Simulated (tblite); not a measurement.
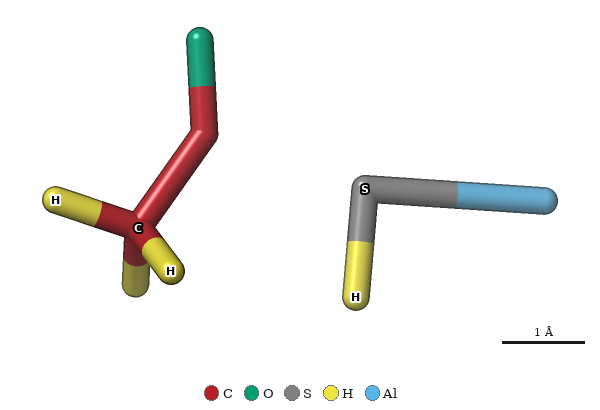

*The structure as given in the input (stick view, seen at a tilt). Sticks mark near contacts.*

Bond lengths as drawn: Al–S 2.27 Å, C–C 1.44 Å, C–H 1.09 Å, C–O 1.15 Å and H–S 1.34 Å.

# Frequency calculation, with input and output: C2H4AlOS (charge +1)

System: C2H4AlOS, charge +1.
Method: GFN2-xTB harmonic vibrations, gas phase (tblite 0.8.0).

The input
```
{"job": {"kind": "ir", "xc": "GFN2-xTB", "basis": "xTB"}, "charge": 1, "multiplicity": 1}
C     -0.747309    -0.417757     0.007614
C     -0.250140     0.921986    -0.201435
O     -0.609075     1.991192    -0.429650
S      1.869792     0.882712    -0.020752
H     -1.836862    -0.403212    -0.071684
H     -0.462330    -0.785469     0.993305
H     -0.341331    -1.100087    -0.739467
H      2.111900    -0.413782     0.231658
Al     4.071230     1.410231     0.065511
```

The first line tells a small driver script what to run in tblite; the rest is the geometry in Å.

Run on 1 CPU thread, shared host.

Launch command:
```bash
OMP_NUM_THREADS=1 python <driver script> task.json out
```

The program's output
```
mode    cm-1     km/mol
  1      63.0      0.01
  2      83.8      4.52
  3     115.1     38.37
  4     156.5      9.21
  5     235.3     26.49
  6     288.2     15.98
  7     394.2    147.36
  8     450.7      0.71
  9     461.0     49.64
 10     628.6     46.52
 11     973.6     23.21
 12     982.3     11.94
 13    1029.6    435.69
 14    1339.6    103.73
 15    1372.7     47.54
 16    1386.0     24.05
 17    2047.2    654.56
 18    2291.6     22.62
 19    2996.0     21.09
 20    3010.4     12.21
 21    3020.5     31.38
ZPE 139.519  H(298)-E 162.490  G(298)-E 54.883 kJ/mol  S 360.92 J/(mol K)
```

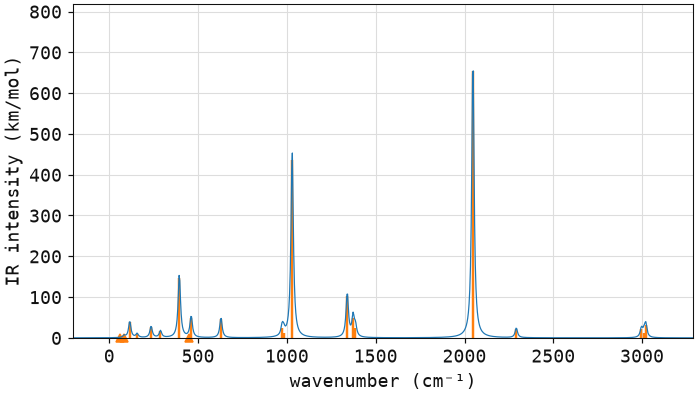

*Harmonic infrared spectrum, unscaled: sticks (degenerate modes added up, dark ones marked on the axis) with a Lorentzian envelope of 16 cm⁻¹ full width, scaled to the tallest stick.*

21 modes from 63 to 3020 cm⁻¹, none imaginary. The strongest line is at 2047 cm⁻¹ (655 km/mol).

Summary

```tsv
quantity	value
outcome	converged
total energy	−386.4907 eV
zero-point energy	33.3460 kcal/mol
peak memory	0.44 GiB
```

The GFN2-xTB harmonic vibrations run behind this (9 atoms in its input) took 0.47 s of wall time on one thread of Arm Neoverse N1. The machine was shared with other jobs.
